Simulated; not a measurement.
**Vibrations at H_S in CaS (Fm-3m)**

Aim: the vibrational modes that H_S brings to CaS (Fm-3m) at charge +1. Model: a cell of 216 host atoms with 1 S taken out and 1 H put in, relaxed beforehand.

Main program and level: unnamed code; plane-wave PAW DFT, LDA; finite-displacement force constants among the atoms nearest to a defect, the others at rest.

## (1) The structure

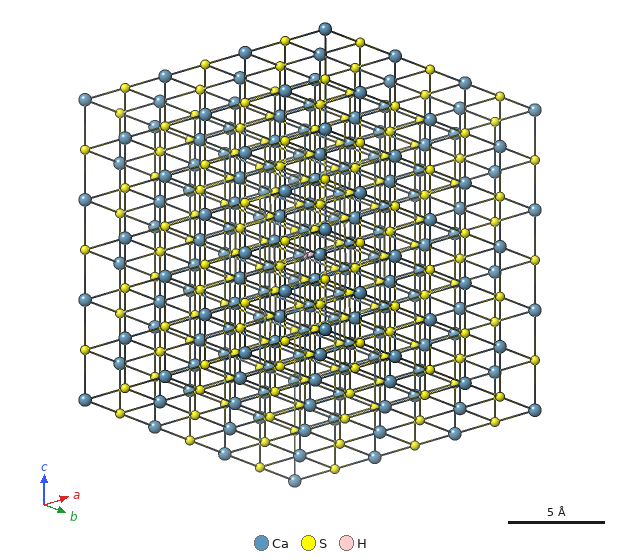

Start, viewed from a free direction; calcium blue, sulfur yellow, hydrogen pink. H lies hidden behind other atoms in this view. Some periodic images of atoms are drawn too.

The cell holds 216 atoms: 108 Ca, 107 S and 1 H. Its edges and angles: a = 16.692 Å, b = 16.692 Å, c = 16.692 Å, α = 90.0°, β = 90.0°, γ = 90.0°. It derives from CaS (space group Fm-3m). Nearest the centre at fractional (0.500, 0.500, 0.500): H112 at 0.01 Å, Ca116 at 2.83 Å, Ca131 at 2.83 Å, Ca106 at 2.83 Å, Ca178 at 2.84 Å, Ca107 at 2.84 Å, Ca108 at 2.84 Å, S109 at 3.89 Å. The cell carries charge +1.

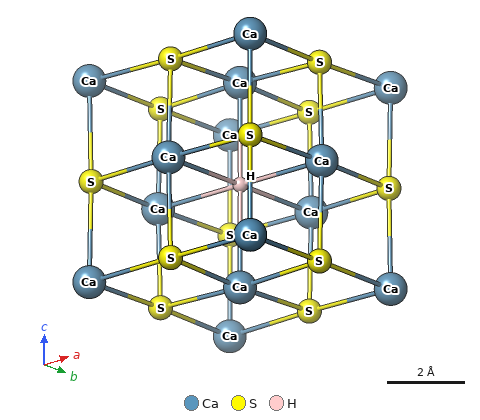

The atoms within 5 Å of the centre.

The cell's shortest repeat is 16.7 Å.

## (2) Vibrational modes, charge +1

Displacing only the atoms next to the defect is far cheaper than the whole cell and serves for modes that stay there; each atom costs up to six self-consistent solves.

The 7 atoms nearest to the defect's light atom are displaced in turn, the others stay at rest.

Input file phon.qp1/input.yaml:

```yaml
crystal:
  lattice:
    - [16.69237383, 0.0, 0.0]
    - [0.0, 16.69237383, 0.0]
    - [0.0, 0.0, 16.69237383]
  atoms:
    - { symbol: Ca, position: [0.00010122191, 0.00011427455, 4.913143e-05] }
    - { symbol: Ca, position: [0.00011123882, 0.16673732048, 0.16667361842] }
[... 32 atom lines left out ...]
    - { symbol: Ca, position: [0.16655893544, 0.33315505916, 0.50007898338] }
    - { symbol: Ca, position: [0.16655820987, 0.50012993054, 0.3331028051] }
[... 3 atom lines left out ...]
    - { symbol: S, position: [0.16711246173, 0.50007011439, 0.50000990481] }
[... 47 atom lines left out ...]
    - { symbol: S, position: [0.50010444867, 0.16698589947, 0.49999228551] }
[... 15 atom lines left out ...]
    - { symbol: S, position: [0.5001054744, 0.50005670105, 0.16694723726] }
    - { symbol: Ca, position: [0.33321347958, 0.33318763304, 0.33312423617] }
    - { symbol: Ca, position: [0.33026659525, 0.50010083199, 0.50004740776] }
    - { symbol: Ca, position: [0.50012344306, 0.33010594249, 0.50002603853] }
    - { symbol: Ca, position: [0.50012195223, 0.50008357088, 0.33006875867] }
    - { symbol: S, position: [0.33523419769, 0.3351899111, 0.50005220609] }
    - { symbol: S, position: [0.33522749286, 0.50011199583, 0.33513364708] }
    - { symbol: S, position: [0.50010698387, 0.33517747333, 0.33513121271] }
    - { symbol: H, position: [0.50026010362, 0.5005813773, 0.50048816523] }
    - { symbol: Ca, position: [0.33322370389, 0.33320318404, 0.66696278297] }
[... 2 atom lines left out ...]
    - { symbol: Ca, position: [0.50011466891, 0.50014082659, 0.66967921783] }
[... 1 atom line left out ...]
    - { symbol: S, position: [0.33516255671, 0.50012496734, 0.66494198876] }
    - { symbol: S, position: [0.50010343004, 0.33517155247, 0.6649033297] }
    - { symbol: S, position: [0.50010285327, 0.5001068461, 0.83292730185] }
[... 8 atom lines left out ...]
    - { symbol: Ca, position: [0.33321103945, 0.66702338146, 0.33313959656] }
[... 1 atom line left out ...]
    - { symbol: Ca, position: [0.50011786618, 0.66970472881, 0.50007867054] }
[... 1 atom line left out ...]
    - { symbol: S, position: [0.33515567067, 0.66500770098, 0.50006286455] }
[... 1 atom line left out ...]
    - { symbol: S, position: [0.50010601733, 0.66497212709, 0.33511402578] }
    - { symbol: S, position: [0.50010010205, 0.8329756085, 0.500045441] }
    - { symbol: Ca, position: [0.33320244251, 0.66703044118, 0.66697160424] }
[... 5 atom lines left out ...]
    - { symbol: S, position: [0.50010238622, 0.66504977942, 0.66498864894] }
[... 33 atom lines left out ...]
    - { symbol: Ca, position: [0.66701067371, 0.33318875088, 0.33312761607] }
    - { symbol: Ca, position: [0.6698638738, 0.50010265621, 0.50004471924] }
[... 2 atom lines left out ...]
    - { symbol: S, position: [0.66499154507, 0.33516919756, 0.50005343558] }
    - { symbol: S, position: [0.66499727606, 0.50010926239, 0.33512324358] }
[... 1 atom line left out ...]
    - { symbol: S, position: [0.83307042665, 0.50006754317, 0.50001189947] }
    - { symbol: Ca, position: [0.66700096337, 0.33320582596, 0.66696022845] }
[... 4 atom lines left out ...]
    - { symbol: S, position: [0.66505500846, 0.50012260091, 0.66495602626] }
[... 10 atom lines left out ...]
    - { symbol: Ca, position: [0.6670049789, 0.66701513635, 0.33314074325] }
[... 3 atom lines left out ...]
    - { symbol: S, position: [0.66506158949, 0.66502013341, 0.50006388955] }
[... 3 atom lines left out ...]
    - { symbol: Ca, position: [0.66701003062, 0.66702308496, 0.66697004986] }
[... 6 atom lines left out ...]
    - { symbol: S, position: [0.83339170527, 0.83340841572, 0.83334278216] }
  host:
    repeats: [3, 3, 3]
    atoms:
      - { symbol: Ca, position: [0.0, 0.0, 0.0] }
      - { symbol: Ca, position: [0.0, 0.5, 0.5] }
      # ... 6 more atoms of the perfect host
total_charge: 1
basis:
  ecutwfc: 420
  xc_grid: 2
hamiltonian:
  xc: lda
kpoints:
  mp_grid: { grid: [1, 1, 1] }
scf:
  occupations: { method: fermi_dirac, width: 0.01 }
  max_iter: 60
output: {}
checkpoint:
  read: "../qp1.relax_smeared.run"
  write: "../phon.qp1.run"
  compress: false
  write_wavefunctions: false
  write_every: 100000
phonons:
  supercell: [1, 1, 1]
  displaced_sites: [105, 106, 107, 111, 115, 130, 177]
```

On the command line:

```bash
$ dft run input.yaml --threads 12 --pin off --max-ram 56524MiB --backend cuda --events-out ev --progress --plain --runs-dir out
```

Output:

```text
Engine: dft, aarch64-unknown-linux-gnu
[...]
Pseudopotential: Ca, paw, valence charge 10, recommended cutoff 420 eV (normal), Ca.paw
Pseudopotential: S, paw, valence charge 6, recommended cutoff 420 eV (normal), S.paw
Pseudopotential: H, paw, valence charge 1, recommended cutoff 420 eV (normal), H.paw
Functional definition: SPW92
[...]
Crystal: 216 atoms, lattice volume = 4651.085 Å³
Basis set: ecut = 420 eV, 91047 PW (Γ), exchange–correlation on 240×240×240 points (8 copies of the dense FFT grid, shifted against one another)
Bands: 1077, of which v1, the nominal top of the filled ones, is band 861 counted from 1 (860 counted from 0)
[...]
k-points: 1
[...]
Functional: x = slater, c = lda
[...]
SCF iter   1: F=—  HF=-284993.809525 eV  |F-HF|=—  |Δ(HF+E_count)|=         —  Δρ=5.67e-7  dr2=1.50e-8  ethr=1.00e-12  ⟨swp⟩=2.0  Hψ=3858  notcnv=0
preconditioner: auto → Resta (q_TF=auto, 2.312 Å⁻¹)  ε∞=2.9  [insulator: Δε(μ)=1.991 eV  Ē_g=15.329 eV  σ=0.010 eV  W_gap=1.00  n_scr=948 (ndim 8)  ℏωp=21.1 eV  f_vac=0.000  D(μ)=0.00/eV (n_scr^D=0)   [...]
SCF iter   2: F=—  HF=-284993.809525 eV  |F-HF|=—  |Δ(HF+E_count)|=   2.79e-9  Δρ=3.44e-7  dr2=5.78e-9  ethr=1.00e-12  ⟨swp⟩=2.0  Hψ=1313  notcnv=0
[...]
SCF iter   4: F=-284993.809525 eV  HF=-284993.809525 eV  |F-HF|=1.16e-10  |Δ(HF+E_count)|=    0.00e0  Δρ=9.75e-9  dr2=6.86e-12  ethr=1.00e-12  ⟨swp⟩=4.0  Hψ=2928  notcnv=0
SCF 1 converged in 4 iterations: F = -284993.809525 eV  dr2 = 6.86e-12
[...]
SCF 9 converged in 3 iterations: F = -284993.809506 eV  dr2 = 3.21e-12
[...]
SCF 10 converged in 7 iterations: F = -284993.809499 eV  dr2 = 2.10e-12
[...]
SCF 43 converged in 3 iterations: F = -284993.809503 eV  dr2 = 3.39e-12
[...]
--- Phonons: 42 displaced members + reference (amplitude 0.0025 Å, Σ member SCF iterations 210) ---
  symmetry images taken by strict's conditions (phonons.symmetry_images: auto; settled by no image being taken that strict refuses)
  force constants formed among 7 of 216 sites (Ca 105, Ca 106, Ca 107, H 111, Ca 115, Ca 130, Ca 177); the other 209 at rest. The modes move the named sites alone.
  the frequencies, the zero-point energy and the sums are of the block with the acoustic sum rule laid on its rows. Row sums over every site: 9.3e-5 eV/Å² at the most
  transpose residual: 1.3e-4 eV/Å²
  largest component of a force at the reference: 7.4e-3 eV/Å on a named site, 6.2e-3 eV/Å on a site at rest
  frequencies among the named sites at Γ of the cell (cm⁻¹): 153.12 153.16 153.18 162.47 162.51 190.41 190.44 190.44 206.70 206.72 206.75 207.37 207.39 207.42 216.69 229.59 229.60 229.61 483.43 483.57 483.78
  unstable modes among the named sites: 0
  frequencies as built, with no sum rule (cm⁻¹): 153.12 153.16 153.18 162.47 162.51 190.41 190.44 190.44 206.70 206.72 206.75 207.37 207.38 207.42 216.69 229.59 229.60 229.61 483.44 483.59 483.81
  zero-point energy: 0.307132 eV/cell   skipped modes (ω ≤ 0): 0
  not written: the harmonic force-constant file, the file of eigenvectors (these modes' are written with the force constants), the density of states and the dispersion, which are of every site
[...]
```

It took 46 s on 1 × NVIDIA GB200 with 12 threads of Arm Neoverse V2, shared host; peak memory 6.3 GiB.

Frequencies (cm⁻¹): 153, 153, 153, 162, 163, 190, 190, 190, 207, 207, 207, 207, 207, 207, 217, 230, 230, 230, 483, 484, 484.

The highest modes, neighbours within 0.3 cm⁻¹ together, with the atoms that hold the largest share of the mass-weighted motion:

| mode (cm⁻¹) | modes | mostly on | share |
| --- | --- | --- | --- |
| 484 | 3 | H112 | 0.95 |
| 230 | 3 | 6 Ca atoms | 1.00 |
| 217 | 1 | 6 Ca atoms | 1.00 |
| 207 | 3 | 6 Ca atoms | 1.00 |

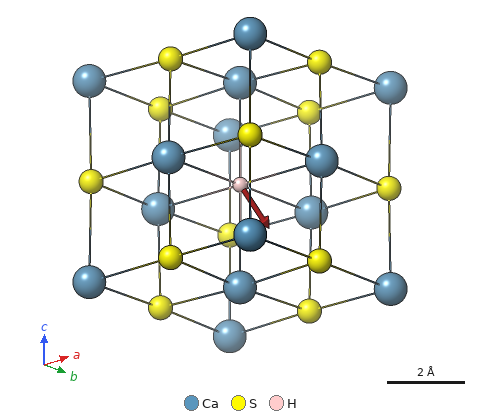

Displacements in the mode at 484 cm⁻¹; arrows are exaggerated.

The same force constants with one atom's mass changed (harmonic; one of equivalent atoms and modes; a selection: the three modes with most weight on each atom were tried, and rows pass where the shift fits the atom's share). 0.113 u is the muon, whose zero-point motion makes the harmonic value poor.

| atom | mass (u) | new mass (u) | mode (cm⁻¹) | with the new mass (cm⁻¹) | old over new |
| --- | --- | --- | --- | --- | --- |
| H112 | 1.008 | 0.113 | 484 | 1415 | 0.342 |
| H112 | 1.008 | 0.113 | 484 | 1414 | 0.342 |
| H112 | 1.008 | 2.014 | 484 | 352 | 1.375 |
| H112 | 1.008 | 3.016 | 484 | 298 | 1.626 |

## (3) Summary of results

- atoms displaced: 7
- highest modes: 484 (3 modes), 230 (3 modes), 217, 207 (3 modes) cm⁻¹
- highest mode lies on: H112, share 0.95

What this shows: The highest mode among the displaced atoms lies at 484 cm⁻¹, with a share of 0.95 on H112. More than 3 % above the host's highest zone-centre mode (358 cm⁻¹, from a linear-response run of the host's unit cell, which may be at another functional or a lower cutoff, so it is good to some per cent) lie 484 cm⁻¹ (3 modes, H112). A mode above the host's spectrum can't spread into the crystal, and holding atoms can only lower the highest mode, so that one is local unless the host has higher modes off the zone centre. In the relaxed cell the nearest neighbours of H112 are Ca131 at 2.82 Å, Ca116 at 2.82 Å and Ca178 at 2.83 Å. Deuterium moves the 484 cm⁻¹ mode to 352 cm⁻¹, a ratio of 1.375 against √2 = 1.414 for a hydrogen on a fixed wall. The deuterium mode falls into the host's spectrum, where it can mix. Limits: harmonic modes at zero temperature, the far atoms held, one cell of 216 atoms sampled at the zone centre, and LDA's own bond lengths, which move frequencies by a few per cent.

[Logs are printed without paths, hosts, clocks, repeated set-up lines and the standing remarks that a program may print on its own settings, such as how far it seeks lower states.]

[Hosts, paths, dates, database ids (printed as entryN), source tags and the programs' standing remarks are cut or masked in the printed files.]

[For some hosts the program warned that the k-mesh of the response run may be too coarse for force constants and the static dielectric constant; such warnings are not shown here.]
